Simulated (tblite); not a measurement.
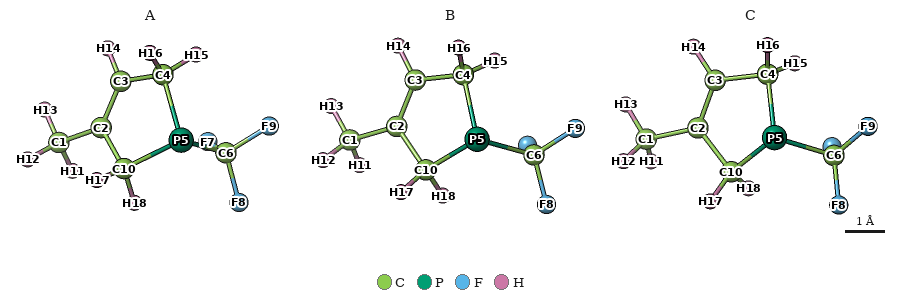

3 geometries from one relaxation of C₆H₈F₃P, in shuffled order. The picture is a ball-and-stick view, seen at a tilt.

These are results of GFN2-xTB geometry optimisation, gas phase (tblite 0.8.0), not measurements. 

Q: Order the frames from highest to lowest energy.

A: C, B, A. They are steps 0, 36, 79, at +0.931 eV, +0.085 eV relative to the last. The atom that moves furthest after the best rigid fit is H18 (1.05 Å). By element the largest moves are H 1.05 Å, F 0.97 Å, C 0.60 Å, P 0.33 Å. Near-neighbour distances that change, for instance: P5–C6 1.761 → 1.897 Å, C4–P5 1.809 → 1.863 Å, C2–C3 1.345 → 1.323 Å, C2–C10 1.490 → 1.509 Å. Bond angles that change, for instance: C2–C10–P5 98.1° → 106.8°, P5–C6–F7 107.8° → 116.1°, C3–C4–P5 98.1° → 106.2°. Groups turn about P5–C10 by about 40°, C4–P5 by about 40°, C2–C10 by about 25°. After 79 geometry steps the energy has fallen by 0.931 eV.

Timing: the GFN2-xTB geometry optimisation behind this (18 atoms in its input) took 0.57 s of wall time on one thread of Arm Neoverse V2, with a peak memory of 0.18 GiB. The host was shared, so the time is rough.
